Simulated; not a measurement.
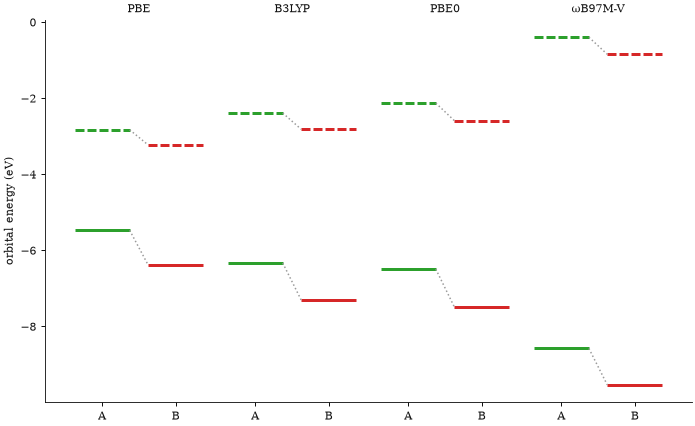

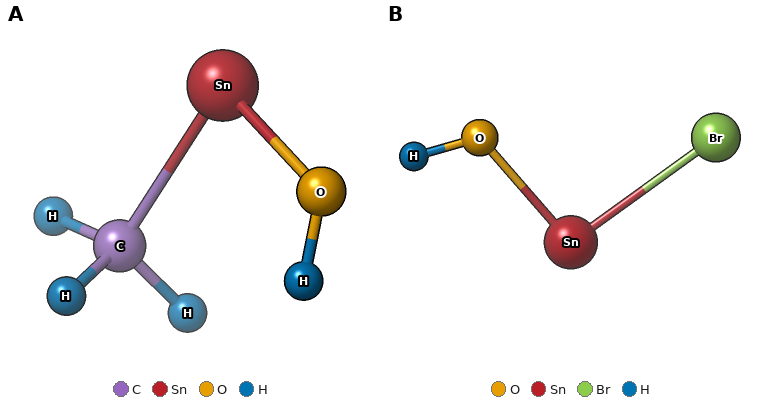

One change: A, CH₄OSn (SMILES [CH3][Sn][OH]), becomes B, SnHOBr (SMILES [OH][Sn][Br]). CH₃ on Sn is replaced by Br. HOMO (solid) and LUMO (dashed) computed in def2-TZVPP at PBE0-D4/def2-TZVP geometries, both minima by their frequencies, gas phase.

Q: What does the change do to HOMO and LUMO?

A: PBE: the HOMO falls by 0.91 eV, the LUMO falls by 0.40 eV, and the separation goes from 2.64 to 3.15 eV. B3LYP: the HOMO falls by 0.97 eV, the LUMO falls by 0.43 eV, and the separation goes from 3.94 to 4.49 eV. PBE0: the HOMO falls by 0.99 eV, the LUMO falls by 0.46 eV, and the separation goes from 4.37 to 4.90 eV. ωB97M-V: the HOMO falls by 0.96 eV, the LUMO falls by 0.45 eV, and the separation goes from 8.18 to 8.69 eV.

Q: Do the functionals agree on the effect?

A: They agree on the direction for both levels; the HOMO shift lies between −0.99 and −0.91 eV and the LUMO shift between −0.46 and −0.40 eV, while the separations themselves differ by up to 5.5 eV between functionals.

Known limits of this run: core potentials past krypton; spin-orbit coupling is left out, and with Sn it can shift these values.
